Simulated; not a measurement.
# Bond angles in 72B₂O₃–28MgO (mol %) glass

A 72B₂O₃–28MgO (mol %) glass at 2.26 g/cm³. 104 atoms were held at 3000 K as a melt, then quenched to 300 K at 20 K/ps, with Guillot and Sator's pair potential (2007) with the boron terms of Wang and co-workers (2018). After that the atoms were relaxed with PBE in the fixed cell.

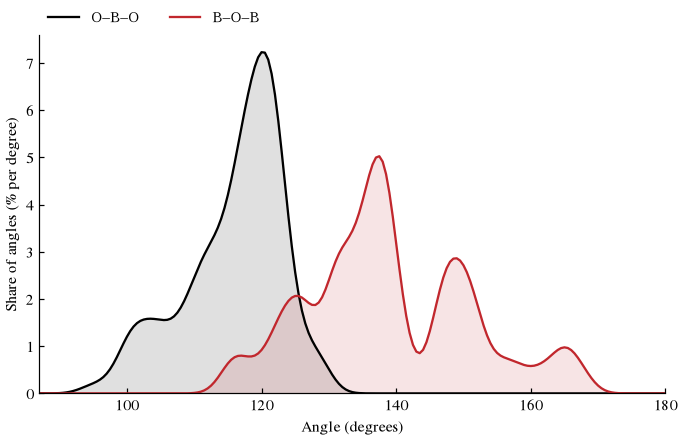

The O–B–O angles average 116.0° with a standard deviation of 7.2°; 28 of the 36 B atoms have three neighbours and 8 four, counted to 2.0 Å. The B–O–B angles average 138.9° with a standard deviation of 12.1°. The curves are smoothed by 2°.

Unless a measurement is named, the values are calculated.

Cost of the run (relaxation of atoms, PBE, Mg7B36O61, 104 atoms, k-mesh 1×1×1, cutoff 420 eV): 94 s of wall time on 4 threads of AMD EPYC 9R14 (Zen 4), shared host.
